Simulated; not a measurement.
# NaCl between doped CaS leads: predicting the conductance at another density

How it was computed: unnamed code, plane waves with PAW datasets, PBE. The stack is CaS 8 / NaCl 2 planes of CaS (rock salt 001) and NaCl (rock salt 001). Added holes are compensated by a uniform background, densities are means over the cell, and G is the conductance at 300 K on a typed mesh. The net has a side of 4.031 Å , chosen from lattice constants near PBE's, with joins as laid. The error is the largest of the program's estimates from energy step, mesh, the leads' potential steps and neutrality.

Runs in hand:

| holes (cm⁻³) | G (S/m²) | error (%) | lead step (meV) | G over the bare lead's |
| --- | --- | --- | --- | --- |
| 1e20 | 9.64e10 | 56 | 11 | 4.4e−3 |
| 2e21 | 3.96e12 | 52 | 18 | 0.031 |

**Question.** A third run has 2e20 holes a cm³. Take G ∝ nᵏ through the two rows and predict its conductance.

A: The power is ln(3.96e12 / 9.64e10) / ln(2e21 / 1e20) = 3.72 / 3.00 = 1.24 (unrounded values). Then G = 9.64e10 × (2e20 / 1e20)^1.24 = 2.28e11 S/m².

**The withheld run.** The run gave 2.09e11 S/m², with an error estimate of 57 %. The prediction is 1.09 times that, a miss under 10 %. With errors of this size the agreement may be partly chance.

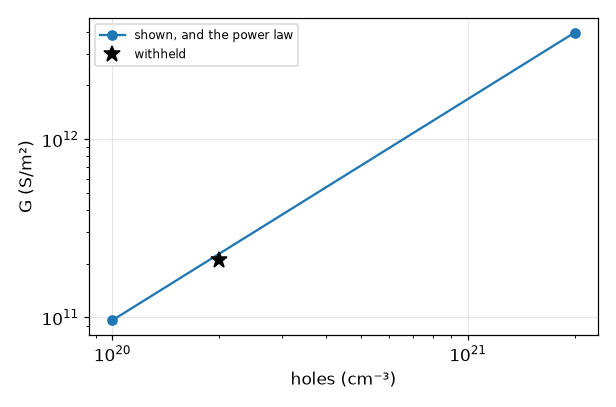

Power law and withheld run.

Caveats: The background also charges the layer, so its barrier shifts with the density. Light carriers are counted roughly on such meshes. No spin-orbit coupling or scattering. The rows shown are chosen by tests on error estimates (under 100 to 120 %), lead steps (under 150 meV, though the program warns over 25), intact interfaces and, for fits, a steady trend in the rows shown; the data set holds 51 series of this kind, and not all pass.

Measured cost of this study's runs, whether or not they are used above (PBE, cutoff 420 eV), all on 4 threads of Arm Neoverse V2, shared host:

| run | formula | atoms | charge | k-mesh | wall time |
| --- | --- | --- | --- | --- | --- |
| cell relaxation | NaCl | 4 | 0 | 6×6×4 | 2.3 s |
| SCF and bands | NaCl | 4 | 0 | 6×6×4 | 2 s |
| cell relaxation | CaS | 4 | 0 | 6×6×4 | 1.4 s |
| SCF and bands | CaS | 4 | 0 | 6×6×4 | 2.5 s |
| SCF and transmission | NaCa4S4Cl | 20 | +0.09281 | 12×12×3 | 7.9 min |
| SCF and transmission | NaCa4S4Cl | 20 | +0.04641 | 12×12×3 | 7.7 min |
| SCF and transmission | NaCa4S4Cl | 20 | +0.92812 | 12×12×3 | 12 min |
